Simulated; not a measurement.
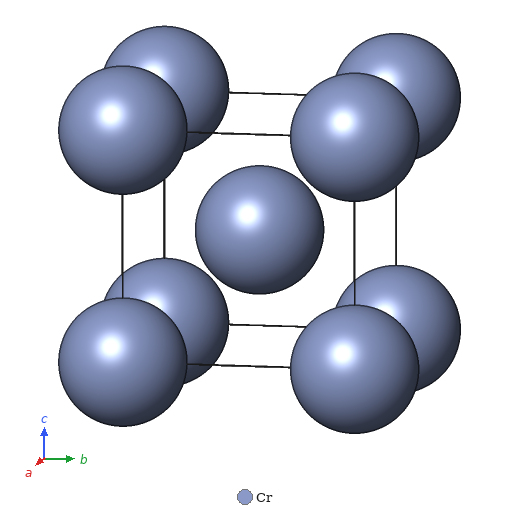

Shown here is a spheres-only view of the crystal, taken slightly off an axis. The parallelepiped is the conventional unit cell.

Cell constants: a = 2.788 Å, b = 2.788 Å, c = 2.788 Å, α = 90.00°, β = 90.00°, γ = 90.00°.

### How many atoms does the cell contain?

2 (chromium), counting shared atoms by their share.

### State the lattice type.

Body-centred cubic.

### Determine the space group.

Im-3m (No. 229), with Cr on 2a.

### Which prototype does it follow?

Body-centred cubic (W type).

Its origin is the standard structure of this element. Earlier steps of the study may have refined or changed the cell and positions. The program was used for an electronic-structure calculation on it.

The LDA single point behind this needed 2.7 s of wall time on 4 threads (processor not recorded). The program was a development build.
